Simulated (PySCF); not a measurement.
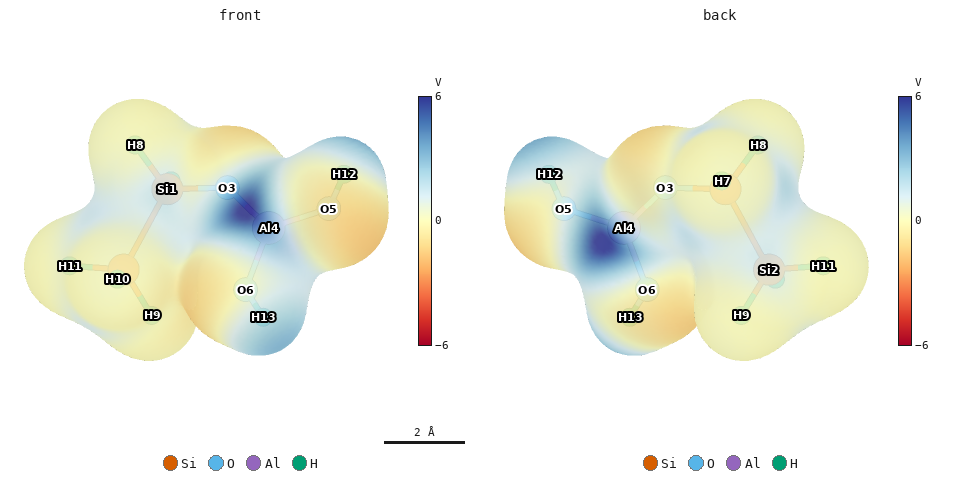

Figure 1: AlH7O3Si2. The molecular electrostatic potential painted on the density surface at 0.004 e/bohr³, seen from the front and from behind; the colour scale runs from red (negative) to blue (positive).

Geometry: PBE0-D3(BJ)/def2-SVP.

Theory: PySCF 2.14.0, PBE0/pcSseg-1, SCF density, gas phase, non-relativistic.

Input

```
{"job": {"kind": "nmr", "xc": "PBE0", "basis": "pcSseg-1"}, "charge": 0, "multiplicity": 1}
Si     1.066385    -1.294524     0.031384
Si    -0.672586    -1.399856    -1.552443
O      1.021881     0.105617     0.923380
Al     0.052965     1.489320     1.084352
O      0.421739     2.758026     2.138486
O     -1.323399     1.524564     0.101833
H      0.969113    -2.475902     0.946232
H      2.378410    -1.383870    -0.684605
H     -2.018097    -1.421410    -0.904474
H     -0.597419    -0.262400    -2.519049
H     -0.502999    -2.675571    -2.322969
H      1.184973     2.790986     2.716203
H     -1.971005     2.227660     0.049010
```

Run with:

```sh
OMP_NUM_THREADS=1 python cluster_run.py task.json out
```

Describe the electrostatic potential map.

The most negative region (about −1.6 V) lies over O5, the most positive (about +5.8 V) over Al4. O5 is a likely acceptor of a hydrogen bond.

What dipole moment does the calculation give?

Its dipole moment is 1.72 D.

Run time: the PBE0/pcSseg-1 NMR shielding run behind this (13 atoms in its input) took 25 s (wall time) on one thread of Arm Neoverse V2, with a peak memory of 0.87 GiB. The host was shared with other jobs, which can slow a run.
